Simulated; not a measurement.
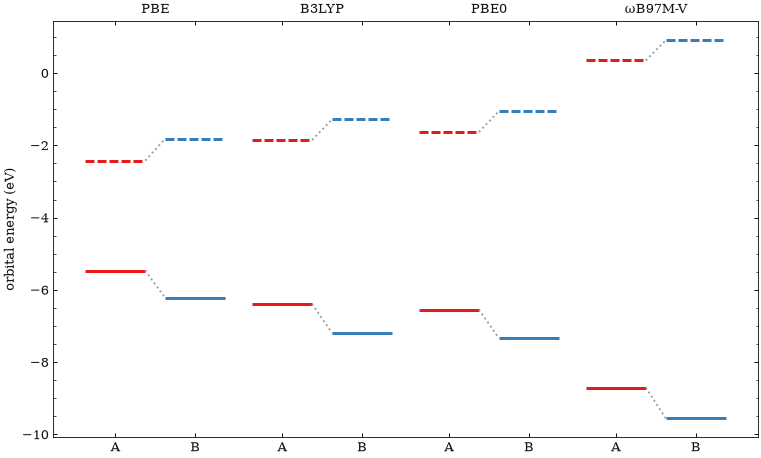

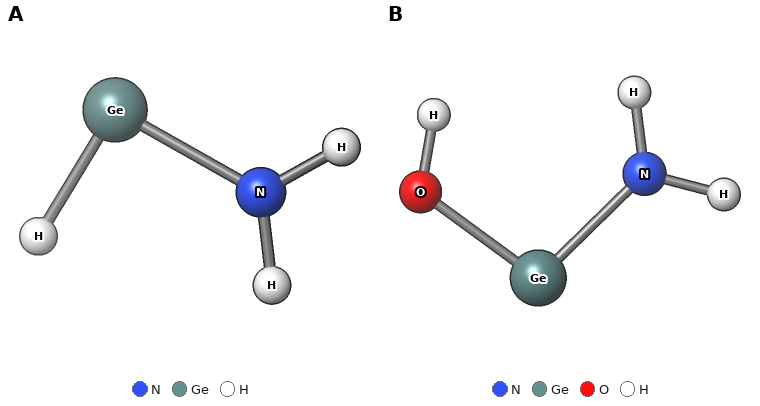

One change: A, GeNH₃ (SMILES [NH2][GeH]), becomes B, GeNH₃O (SMILES [NH2][Ge][OH]). H on Ge is replaced by OH. HOMO (solid) and LUMO (dashed) computed in def2-TZVPP at PBE0-D4/def2-TZVP geometries, both minima by their frequencies, gas phase. Empty levels above zero depend strongly on the basis.

**What does the change do to HOMO and LUMO?**

PBE: the HOMO falls by 0.76 eV, the LUMO rises by 0.61 eV, and the separation goes from 3.04 to 4.41 eV. B3LYP: the HOMO falls by 0.81 eV, the LUMO rises by 0.57 eV, and the separation goes from 4.54 to 5.91 eV. PBE0: the HOMO falls by 0.79 eV, the LUMO rises by 0.57 eV, and the separation goes from 4.92 to 6.28 eV. ωB97M-V: the HOMO falls by 0.86 eV, the LUMO rises by 0.56 eV, and the separation goes from 9.05 to 10.47 eV.

**Do the functionals agree on the effect?**

They agree on the direction for both levels; the HOMO shift lies between −0.86 and −0.76 eV and the LUMO shift between 0.56 and 0.61 eV, while the separations themselves differ by up to 6.1 eV between functionals.
